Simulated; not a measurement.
# Run report: PF$_{5}$ (charge +1), single-point calculation

- system: PF$_{5}$, charge +1, multiplicity 2
- method: CCSDTQ/STO-3G, UHF

The run did not end well. The geometry is that of the parent species in another charge or spin state. The geometry comes from this level: PBE0-D4/def2-TZVP.

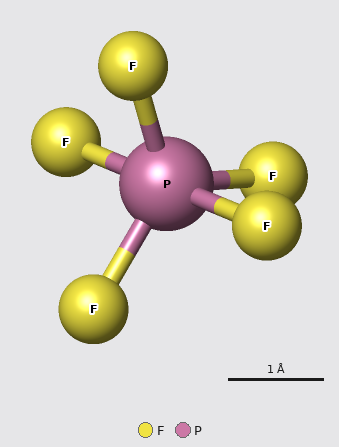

*The structure (ball-and-stick view, seen at a tilt).*

**Input file**
```yaml
crystal:
  periodic: [false, false, false]
  atoms:
    - {symbol: F, position_ang: [-0.029730, -1.188600, 0.981750]}
    - {symbol: P, position_ang: [0.000000, 0.000000, -0.000000]}
    - {symbol: F, position_ang: [-1.313890, 0.531260, -0.607420]}
    - {symbol: F, position_ang: [0.153700, -1.003060, -1.209740]}
    - {symbol: F, position_ang: [1.343610, 0.657350, -0.374340]}
    - {symbol: F, position_ang: [-0.153690, 1.003060, 1.209740]}
basis:
  gaussian:
    orbitals: STO-3G
total_charge: 1
magnetization:
  spin_polarized: true
  initial_magnetization: 1
correlation:
  method: ccsdtq
  frozen_orbitals: {F: 1, P: 5}
scf:
  omitted_lower_state_checks: [cluster_reference, increment]
```

Run on 1 thread of Arm Neoverse V2, 24 GiB of memory available, shared host.

Launch command:
```bash
dft run molecule.yaml --threads 1 --pin off --max-ram 3480MiB --events-out events.jsonl --progress --plain --runs-dir runs
```

**Log**
```
Functional definition: HF
  name "HF"
  exchange = exact_x
  correlation = 0
these checks for a lower state are left out or cut short: cluster_reference, increment
710 factors; integrals over basis functions are off by at most 5.6e-8 eV
mean field evaluation 1: about -22485.7596 eV, gradient 2.6e1 eV
mean field evaluation 2: about -22485.8956 eV, gradient 2.6e1 eV
mean field evaluation 4: about -22491.4144 eV, gradient 2.4e0 eV
mean field evaluation 8: about -22491.9738 eV, gradient 5.3e-1 eV
mean field evaluation 16: about -22492.0078 eV, gradient 1.9e-2 eV
mean field evaluation 32: about -22493.6264 eV, gradient 3.0e-6 eV
mean field evaluation 64: about -22488.3301 eV, gradient 1.6e1 eV
mean field evaluation 96: about -22493.6264 eV, gradient 1.4e-3 eV
mean field evaluation 128: about -22493.6258 eV, gradient 2.0e-1 eV
mean field evaluation 160: about -22491.8190 eV, gradient 2.1e-1 eV
mean field evaluation 192: about -22492.0070 eV, gradient 3.1e-3 eV
mean field -22493.62638604 eV, -826.6255229595 hartree, gradient 1.5e-9 eV, S^2 0.752040; 17 other end points of the search recorded, 0 dependent functions left out
10 core orbitals not correlated: weight in the atoms' cores, before any rotation towards them, 1.000 or more for the frozen orbitals, at most 0.000 for the correlated occupied ones
reference -22493.62638604 eV, -826.6255229595 hartree; 20, 19 occupied and 4, 5 virtual orbitals, 710 factors
second order -2.99132669 eV of doubles, -0.00000000 eV of singles
```

**Outcome**

```csv
quantity,value
outcome,stopped at the time limit
wall time,4.5 min
peak memory,1.6 GiB
```

**What went wrong**

The run was cut off by its time limit, so the output is incomplete.
